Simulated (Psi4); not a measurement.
## C2H3Al: single-point calculation

- system: C2H3Al
- method: MP2/def2-TZVP, RHF (Psi4 1.11)

A bond length was changed on purpose from its optimised value. The run did not end well.

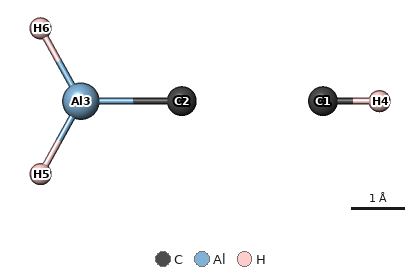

*The input geometry (ball-and-stick view, seen on its broad side; atoms are numbered from 1 in the order of the input). Sticks mark near contacts.*

Bond lengths as drawn: Al–C 1.91 Å, Al–H 1.58 Å and C–H 1.07 Å.

**Input file (run.py)**
```python
import psi4

psi4.set_memory('2200 MB')
psi4.set_num_threads(1)
psi4.core.set_output_file('output.dat', False)

mol = psi4.geometry("""
0 1
C     -1.424834    -2.925668    -0.528378
C     -0.266100    -0.564200    -0.106200
Al     0.564800     1.124200     0.195000
H     -1.889034    -3.871168    -0.697678
H      1.356700     1.804700    -0.990500
H      0.436600     1.792000     1.621000
symmetry c1
no_reorient
no_com
""")

options = {'basis': 'def2-TZVP', 'reference': 'rhf', 'puream': True, 'e_convergence': 1e-09, 'd_convergence': 1e-06, 'scf_type': 'pk', 'num_frozen_docc': 7, 'mp2_type': 'conv', 'maxiter': 150, 'damping_percentage': 30, 'guess': 'sap'}
psi4.set_options(options)

result, w = psi4.energy("mp2", return_wfn=True)
print(f'mp2 energy: {result:.10f} Eh')
for k, v in sorted(psi4.core.scalar_variables().items()):
    print(f'{k:45s} {v:18.10f}')
```

Run on 1 thread of Intel Xeon (Granite Rapids), 32 GiB of memory available, shared host.

Launched with:
```bash
python run.py
```

**Output**
```
=> Loading Basis Set <=

    Name: DEF2-TZVP
    Role: ORBITAL
    Keyword: BASIS

         ---------------------------------------------------------
                                   SCF
                              RHF Reference
                        1 Threads,   2098 MiB Core
         ---------------------------------------------------------

  ==> Geometry <==

    Molecular point group: c1
    Full point group: C1

    Geometry (in Angstrom), charge = 0, multiplicity = 1:

       Center              X                  Y                   Z               Mass
    ------------   -----------------  -----------------  -----------------  -----------------
         C           -1.424834000000    -2.925668000000    -0.528378000000    12.000000000000
         C           -0.266100000000    -0.564200000000    -0.106200000000    12.000000000000
         AL           0.564800000000     1.124200000000     0.195000000000    26.981538530000
         H           -1.889034000000    -3.871168000000    -0.697678000000     1.007825032230
         H            1.356700000000     1.804700000000    -0.990500000000     1.007825032230
         H            0.436600000000     1.792000000000     1.621000000000     1.007825032230

  Running in c1 symmetry.

  Rotational constants: A =      4.35372  B =      0.08164  C =      0.08014 [cm^-1]
  Rotational constants: A = 130521.25234  B =   2447.48254  C =   2402.52201 [MHz]
  Nuclear repulsion =   55.217807340470188

  Charge       = 0
  Multiplicity = 1
  Electrons    = 28
  Nalpha       = 14
  Nbeta        = 14

  ==> Algorithm <==

  SCF Algorithm Type is PK.
  DIIS enabled.
  MOM disabled.
  Fractional occupation disabled.
  Guess Type is SAP.
  Energy threshold   = 1.00e-09
  Density threshold  = 1.00e-06
  Integral threshold = 1.00e-12

  ==> Primary Basis <==

  Basis Set: DEF2-TZVP
    Blend: DEF2-TZVP
    Number of shells: 47
    Number of basis functions: 117
    Number of Cartesian functions: 132
    Spherical Harmonics?: true
    Max angular momentum: 3

  ==> Integral Setup <==

  Using in-core PK algorithm.
   Calculation information:
      Number of atoms:                   6
      Number of AO shells:              47
      Number of primitives:             85
      Number of atomic orbitals:       132
      Number of basis functions:       117

      Integral cutoff                 1.00e-12
      Number of threads:                 1

  Performing in-core PK
  Using 47658312 doubles for integral storage.
  We computed 493154 shell quartets total.
  Whereas there are 636756 unique shell quartets.

  ==> DiskJK: Disk-Based J/K Matrices <==

    J tasked:                  Yes
    K tasked:                  Yes
    wK tasked:                  No
    Memory [MiB]:             1573
    Schwarz Cutoff:          1E-12

  Minimum eigenvalue in the overlap matrix is 3.0050281891E-03.
  Reciprocal condition number of the overlap matrix is 6.4410086872E-04.
    Using symmetric orthogonalization.

  ==> Pre-Iterations <==

  ==> SAP guess <==

   => Molecular Quadrature <=

    Radial Scheme          =       TREUTLER
    Pruning Scheme         =           NONE
    Nuclear Scheme         =       TREUTLER

    Blocking Scheme        =         OCTREE
    BS radius alpha        =              1
    Pruning alpha          =              1
    Radial Points          =             75
    Spherical Points       =            302
    Total Points           =         131726
    Total Blocks           =           1061
    Max Points             =            256
    Max Functions          =            110
    Weights Tolerance      =       1.00E-15

   -------------------------------------------------------
    Irrep   Nso     Nmo     Nalpha   Nbeta   Ndocc  Nsocc
   -------------------------------------------------------
     A        117     117      14      14      14       0
   -------------------------------------------------------
    Total     117     117      14      14      14       0
   -------------------------------------------------------

  ==> Iterations <==

                        Total Energy        Delta E     RMS |[F,P]|

   @RHF iter   1:  -318.47911745216527   -3.18479e+02   7.01820e-03 ADIIS/DIIS
   @RHF iter   2:  -316.26941655041304    2.20970e+00   1.13215e-02 ADIIS/DIIS/DAMP=30%
   @RHF iter   3:  -317.40806927827134   -1.13865e+00   1.99408e-03 ADIIS/DIIS/DAMP=30%
   @RHF iter   4:  -318.65267204256702   -1.24460e+00   5.94094e-04 ADIIS/DIIS/DAMP=30%
   @RHF iter   5:  -318.85485042016222   -2.02178e-01   4.75532e-04 ADIIS/DIIS/DAMP=30%
   @RHF iter   6:  -318.91697820805979   -6.21278e-02   7.76995e-04 ADIIS/DIIS/DAMP=30%
   @RHF iter   7:  -318.89229931406243    2.46789e-02   7.62541e-04 ADIIS/DIIS/DAMP=30%
   @RHF iter   8:  -318.86249296897671    2.98063e-02   4.78205e-04 ADIIS/DIIS/DAMP=30%
   @RHF iter   9:  -318.86425698510959   -1.76402e-03   3.57975e-04 ADIIS/DIIS/DAMP=30%
   @RHF iter  10:  -318.87870728041997   -1.44503e-02   3.57379e-04 ADIIS/DIIS/DAMP=30%
[... 130 lines of further cycles ...]
   @RHF iter 141:  -318.88479083328639   -2.16315e-05   4.50118e-06 DIIS/DAMP=30%
   @RHF iter 142:  -318.88483288313637   -4.20498e-05   1.76197e-06 DIIS/DAMP=30%
   @RHF iter 143:  -318.88483139930617    1.48383e-06   2.79139e-06 DIIS/DAMP=30%
   @RHF iter 144:  -318.88481831680588    1.30825e-05   2.04701e-06 DIIS/DAMP=30%
   @RHF iter 145:  -318.88484640396899   -2.80872e-05   2.48055e-06 DIIS/DAMP=30%
   @RHF iter 146:  -318.88486439962651   -1.79957e-05   2.84035e-06 DIIS/DAMP=30%
   @RHF iter 147:  -318.88483981137716    2.45882e-05   3.21521e-06 DIIS/DAMP=30%
   @RHF iter 148:  -318.88484671418428   -6.90281e-06   3.03024e-06 DIIS/DAMP=30%
   @RHF iter 149:  -318.88485500351737   -8.28933e-06   2.54631e-06 DIIS/DAMP=30%
   @RHF iter 150:  -318.88486371837826   -8.71486e-06   2.33959e-06 DIIS/DAMP=30%

PsiException: Could not converge SCF iterations in 150 iterations.

  Failed to converge.
```

**What the run reported**

| quantity | value |
| --- | --- |
| outcome | not converged |
| wall time | 12 s |
| peak memory | 0.55 GiB |

The run did not converge: “psi4.driver.p4util.exceptions.SCFConvergenceError: Could not converge SCF iterations in 150 iterations.” Its last values are not results.
